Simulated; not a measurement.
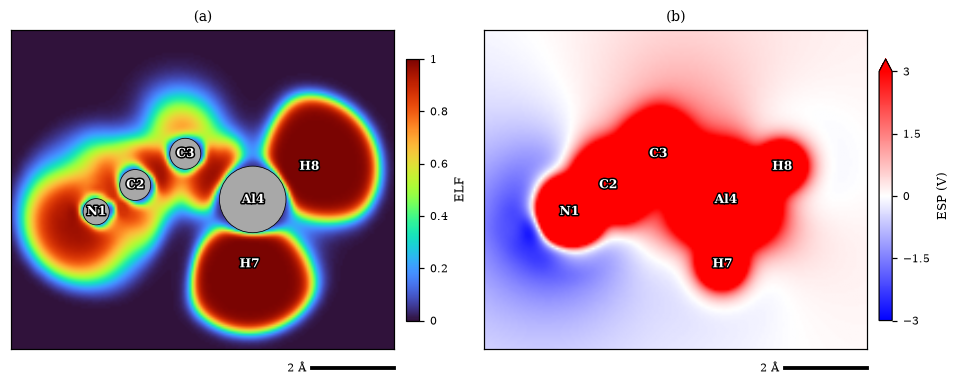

Figure. C₂H₄AlN. (a) ELF; (b) molecular electrostatic potential on the plane of atoms C2, C3 and Al4. Grey discs cover the atomic cores in the ELF map.

Geometry: PBE0-D4/def2-TZVP.

Level of theory: RKS PBE0-D4/def2-TZVPP.

| atom | x (Å) | y (Å) | z (Å) |
| --- | --- | --- | --- |
| N | -0.0901 | 2.1993 | -0.3806 |
| C | 0.2075 | 1.2086 | 0.1265 |
| C | 0.5351 | -0.0567 | 0.7269 |
| Al | -0.5831 | -1.5653 | 0.0864 |
| H | 0.4331 | 0.0088 | 1.8162 |
| H | 1.5860 | -0.3012 | 0.5339 |
| H | -1.7160 | -1.3342 | -0.9866 |
| H | -0.2543 | -2.9778 | 0.7221 |

Q: What does the map show?

A: The section cuts through N, C, Al and H sites.
C–N (1.15 Å): the ELF peaks at about 0.85 between the atoms: a multiple bond.
C–C (1.44 Å): the ELF peaks at about 0.95 between the atoms; a covalent bond.
C–Al (1.98 Å): the ELF peaks at about 0.95 between the atoms; a polar covalent bond.
Al–H (1.58 Å): the ELF climbs to about 1 towards the hydrogen.
The ELF also peaks beside N1, away from the bonds: lone-pair regions.
Outside the dense part of the molecule the potential is most negative (−2.7 V) near N1.

Cost: the PBE0-D4/def2-TZVPP run behind this (8 atoms in its input) needed 2.7 s of wall time on 2 threads of Arm Neoverse V1. Command: `dft run in.yaml --threads 2 --pin off --events-out ev --progress --plain --max-ram 4352MiB`. The host was shared, and the program was a development build.
